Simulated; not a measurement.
# CdF₂: infrared lines

CdF₂ in the trigonal space group P3̄m1; a = 3.547 Å and c = 4.636 Å. The modes were computed with PBE by linear response (a plane-wave cutoff of 420 eV and 6 × 6 × 4 k-points). Each line is drawn with a width of 6 cm⁻¹, chosen for the plot; the lines are those of transverse modes, and the longitudinal ones of polar modes lie higher.

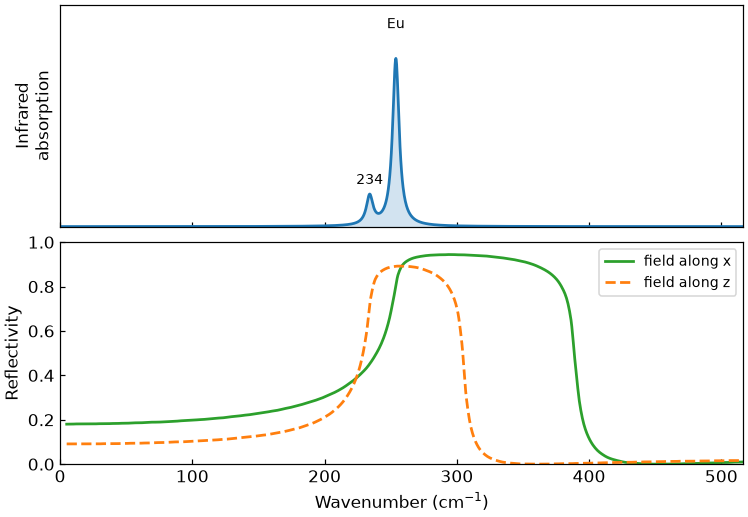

**At which wavenumber is the strongest infrared line?** 253.9 cm⁻¹.

**How many lines does the infrared spectrum show, counting those above 3 % of the strongest?** Two, although there are 6 optical modes at the zone centre.

With the field along x more than 80 % of the light is reflected from about 255 to 380 cm⁻¹: the reststrahlen band. The reflectivity treats each mode as an oscillator whose damping is assumed to be 2 % of its frequency.

This is a hypothetical crystal: its structure was drawn up for calculations, not measured.

Measured cost: 27 s on 4 threads of Arm Neoverse V1, shared host (DFPT phonons, PBE, CdF2, 3 atoms, k-mesh 6×6×4, cutoff 420 eV).
